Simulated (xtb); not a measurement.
C3H5F2: geometry relaxation (part 1 of 3)

C3H5F2, multiplicity 2, SMILES [CH2]C(F)CF, computed with GFN1-xTB (xtb 6.7.1).

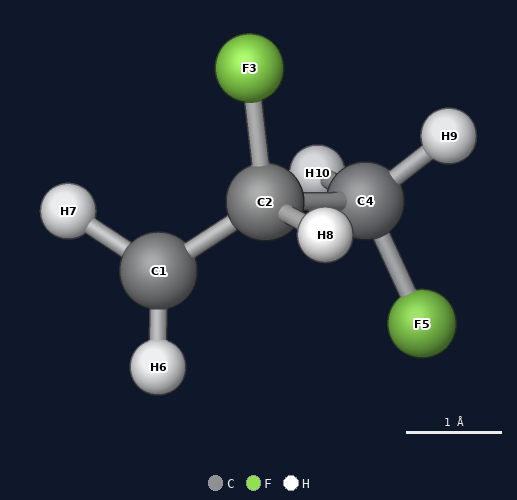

The structure as given in the input (ball-and-stick view, seen at an oblique angle; atoms are numbered from 1 in the order of the input). Bond lengths as drawn: C–C 1.38 to 1.59 Å, C–F 1.44 to 1.45 Å and C–H 1.01 to 1.18 Å.

The input (geom.xyz):
```
10

C     -0.422760    -0.223850     1.318100
C      0.184140    -0.598070     0.138440
F      1.583210    -0.971220     0.176270
C      0.164570     0.593110    -0.913870
F     -1.161550     0.859840    -1.393650
H     -1.427720    -0.155180     1.412450
H      0.299240    -0.009120     2.210620
H     -0.263040    -1.468440    -0.465400
H      0.754690     0.316750    -1.847660
H      0.558140     1.602560    -0.434760
```

File xtb.inp:
```
$chrg 0
$spin 1
$opt
   engine=lbfgs
$end
```

Hardware: 1 thread of Intel Xeon @ 2.50GHz (Skylake/Cascade Lake), 189 GiB of memory available, shared host.

Command:
```bash
xtb geom.xyz --opt tight --input xtb.inp --gfn 1 > xtb.out
```

What the program printed:
```
* xtb version 6.7.1
   ID    Z sym.   atoms
    1    6 C      1, 2, 4
    2    9 F      3, 5
    3    1 H      6-10

           -------------------------------------------------
          |                Calculation Setup                |
           -------------------------------------------------

          program call               : xtb geom.xyz --opt tight --input xtb.inp --gfn 1
          coordinate file            : geom.xyz
          omp threads                :                     1

           -------------------------------------------------
          |                 G F N 1 - x T B                 |
           -------------------------------------------------

      * Hamiltonian:
        H0-scaling (s, p, d)           1.850000    2.250000    2.000000
        zeta-weighting                 0.000000
      * Dispersion:
        s8                             2.400000
        a1                             0.630000
        a2                             5.000000
        s9                             0.000000
      * Repulsion:
        kExp                           1.500000
        rExp                           1.000000
      * Coulomb:
        alpha                          2.000000
        third order                    atomic
        anisotropic                    false
      * Halogen bond correction:
        rad-scale                      1.300000
        damping                        0.440000

          ...................................................
          :                      SETUP                      :
          :.................................................:
          :  # basis functions                  30          :
          :  # atomic orbitals                  30          :
          :  # shells                           20          :
          :  # electrons                        31          :
          :  # halogen bonds                     0          :
          :  max. iterations                   250          :
          :  Hamiltonian                  GFN1-xTB          :
          :  restarted?                      false          :
          :  GBSA solvation                  false          :
          :  PC potential                    false          :
          :  electronic temp.          300.0000000     K    :
          :  accuracy                    1.0000000          :
          :  -> integral cutoff          0.2500000E+02      :
          :  -> integral neglect         0.1000000E-07      :
          :  -> SCF convergence          0.1000000E-05 Eh   :
          :  -> wf. convergence          0.2000000E-04 e    :
          :  Broyden damping             0.4000000          :
          :  net charge                          0          :
          :  unpaired electrons                  1          :
          ...................................................

 iter      E             dE          RMSdq      gap      omega  full diag
   1    -19.2765090 -0.192765E+02  0.715E+00    5.89       0.0  T
   2    -19.3266291 -0.501201E-01  0.431E+00    5.74       1.0  T
   3    -19.3270721 -0.443052E-03  0.972E-01    5.79       1.0  T
   4    -19.3271197 -0.475430E-04  0.772E-02    5.76       1.0  T
   5    -19.3271404 -0.207555E-04  0.977E-03    5.75       3.2  T
   6    -19.3271408 -0.402214E-06  0.231E-03    5.76      13.7  T
   7    -19.3271409 -0.170319E-07  0.575E-04    5.76      55.0  T
   8    -19.3271409 -0.115910E-08  0.239E-05    5.76    1324.8  T
   9    -19.3271409 -0.243716E-11  0.949E-06    5.76    3331.9  T

   *** convergence criteria satisfied after 9 iterations ***

         #    Occupation            Energy/Eh            Energy/eV
      -------------------------------------------------------------
         1        2.0000           -0.8466767             -23.0392
       ...           ...                  ...                  ...
        10        2.0000           -0.5623458             -15.3022
        11        2.0000           -0.5379279             -14.6378
        12        2.0000           -0.5314357             -14.4611
        13        2.0000           -0.5148018             -14.0085
        14        2.0000           -0.4991877             -13.5836
        15        2.0000           -0.4968142             -13.5190
        16        1.0000           -0.3753702             -10.2143 (HOMO)
        17                         -0.1637807              -4.4567 (LUMO)
        18                         -0.1318187              -3.5870
        19                         -0.1297064              -3.5295
        20                         -0.1175685              -3.1992
        21                         -0.0923352              -2.5126
       ...                                ...                  ...
        30                          0.5202484              14.1567
      -------------------------------------------------------------
                  HL-Gap            0.2115895 Eh            5.7576 eV
             Fermi-level           -0.3528338 Eh           -9.6011 eV

 SCC (total)                   0 d,  0 h,  0 min,  0.039 sec
 SCC setup                      ...        0 min,  0.000 sec (  0.493%)
 Dispersion                     ...        0 min,  0.000 sec (  0.258%)
 classical contributions        ...        0 min,  0.000 sec (  0.086%)
 integral evaluation            ...        0 min,  0.010 sec ( 24.932%)
 iterations                     ...        0 min,  0.012 sec ( 29.348%)
 molecular gradient             ...        0 min,  0.017 sec ( 43.870%)
 printout                       ...        0 min,  0.000 sec (  0.938%)

         :::::::::::::::::::::::::::::::::::::::::::::::::::::
         ::                     SUMMARY                     ::
         :::::::::::::::::::::::::::::::::::::::::::::::::::::
         :: total energy             -19.211079329291 Eh    ::
         :: gradient norm              0.183829165174 Eh/a0 ::
         :: HOMO-LUMO gap              5.757642584328 eV    ::
         ::.................................................::
         :: SCC energy               -19.327140852823 Eh    ::
         :: -> electrostatic           0.046238286148 Eh    ::
         :: repulsion energy           0.118522817710 Eh    ::
         :: dispersion energy         -0.002461294179 Eh    ::
         :: halogen bond corr.         0.000000000000 Eh    ::
         :: add. restraining           0.000000000000 Eh    ::
         :: total charge              -0.000000000000 e     ::
         :::::::::::::::::::::::::::::::::::::::::::::::::::::

      -----------------------------------------------------------
     |                       L-ANC optimizer                     |
      -----------------------------------------------------------
          low memory version by Sebastian Ehlert

          ...................................................
          :                      SETUP                      :
          :.................................................:
          :   energy convergence        0.1000000E-05 Eh    :
          :   grad. convergence         0.8000000E-03 Eh/a0 :
          :   optimization log               true           :
          :   writing optlog all                1     steps :
          :   Hessian reset                    20     steps :
          :   maximium step len.        1.0000000     a0    :
          :   LBFGS images                     20           :
          ...................................................
 * calculating model hessian...
Using Lindh-Hessian (1995)
 Shifting diagonal of input Hessian by    1.0000000000000000E-002
 Lowest  eigenvalues of input Hessian
    0.000000    0.000000    0.000000    0.000000    0.000000    0.000000
    0.017525    0.018684    0.024671    0.037832    0.045794    0.054120
    0.061402    0.065573    0.075148    0.098126    0.105765    0.108621
 Highest eigenvalues
    0.903907    0.945595    1.114227    1.212914    1.336455    1.739055

........................................................................
.............................. CYCLE    1 ..............................
........................................................................

 iter      E             dE          RMSdq      gap      omega  full diag
   1    -19.3561149 -0.193561E+02  0.152E-01    6.49       0.0  T
   2    -19.3561465 -0.315314E-04  0.952E-02    6.45       1.0  T
   3    -19.3561484 -0.196767E-05  0.202E-02    6.44       1.6  T
   4    -19.3561487 -0.247694E-06  0.450E-03    6.44       7.0  T
   5    -19.3561488 -0.912933E-07  0.810E-04    6.44      39.0  T
   6    -19.3561488 -0.132237E-08  0.101E-04    6.44     313.7  T
   7    -19.3561488 -0.275158E-10  0.228E-05    6.44    1385.7  T
     SCC iter.                  ...        0 min,  0.004 sec
     gradient                   ...        0 min,  0.010 sec
 * total energy  :   -19.2357976 Eh     change       -0.2471826E-01 Eh
   gradient norm :     0.0715430 Eh/a0  converged?    E=F G=F D=F
   step length   :     0.2604377 a0

........................................................................
.............................. CYCLE    2 ..............................
........................................................................

 iter      E             dE          RMSdq      gap      omega  full diag
   1    -19.3711314 -0.193711E+02  0.124E-01    6.53       0.0  T
   2    -19.3711691 -0.376732E-04  0.736E-02    6.50       1.0  T
   3    -19.3711720 -0.295738E-05  0.189E-02    6.49       1.7  T
   4    -19.3711723 -0.321015E-06  0.392E-03    6.49       8.1  T
   5    -19.3711724 -0.590501E-07  0.851E-04    6.49      37.2  T
   6    -19.3711724 -0.193387E-08  0.668E-05    6.49     473.3  T
   7    -19.3711724 -0.133831E-10  0.705E-06    6.49    4485.0  T
     SCC iter.                  ...        0 min,  0.003 sec
     gradient                   ...        0 min,  0.009 sec
 * total energy  :   -19.2398906 Eh     change       -0.4093053E-02 Eh
   gradient norm :     0.0211243 Eh/a0  converged?    E=F G=F D=F
   step length   :     0.1834278 a0

........................................................................
.............................. CYCLE    3 ..............................
........................................................................

 iter      E             dE          RMSdq      gap      omega  full diag
   1    -19.3666216 -0.193666E+02  0.253E-02    6.50       0.0  T
   2    -19.3666224 -0.757575E-06  0.144E-02    6.50       2.2  T
   3    -19.3666225 -0.722003E-07  0.261E-03    6.50      12.1  T
   4    -19.3666225 -0.933048E-08  0.634E-04    6.50      49.9  T
   5    -19.3666225 -0.145794E-08  0.633E-05    6.50     499.3  T
   6    -19.3666225 -0.197922E-10  0.880E-06    6.50    3593.4  T
     SCC iter.                  ...        0 min,  0.002 sec
     gradient                   ...        0 min,  0.010 sec
 * total energy  :   -19.2402537 Eh     change       -0.3630307E-03 Eh
   gradient norm :     0.0071890 Eh/a0  converged?    E=F G=F D=F
   step length   :     0.0573439 a0

........................................................................
.............................. CYCLE    4 ..............................
........................................................................

 iter      E             dE          RMSdq      gap      omega  full diag
   1    -19.3658913 -0.193659E+02  0.971E-03    6.50       0.0  T
   2    -19.3658921 -0.814759E-06  0.461E-03    6.50       6.9  T
   3    -19.3658922 -0.699285E-07  0.193E-03    6.50      16.4  T
   4    -19.3658922 -0.638703E-09  0.457E-04    6.50      69.2  T
   5    -19.3658922 -0.168569E-09  0.795E-05    6.50     397.6  T
   6    -19.3658922 -0.157634E-10  0.603E-06    6.50    5241.8  T
     SCC iter.                  ...        0 min,  0.003 sec
     gradient                   ...        0 min,  0.007 sec
 * total energy  :   -19.2402987 Eh     change       -0.4504624E-04 Eh
   gradient norm :     0.0028029 Eh/a0  converged?    E=F G=F D=F
   step length   :     0.0278596 a0

........................................................................
.............................. CYCLE    5 ..............................
........................................................................
```

Run time: the xtb run behind this (10 atoms in its input) took 0.39 s on one thread of Intel Xeon at 2.5 GHz (Skylake/Cascade Lake). The machine was shared with other jobs.
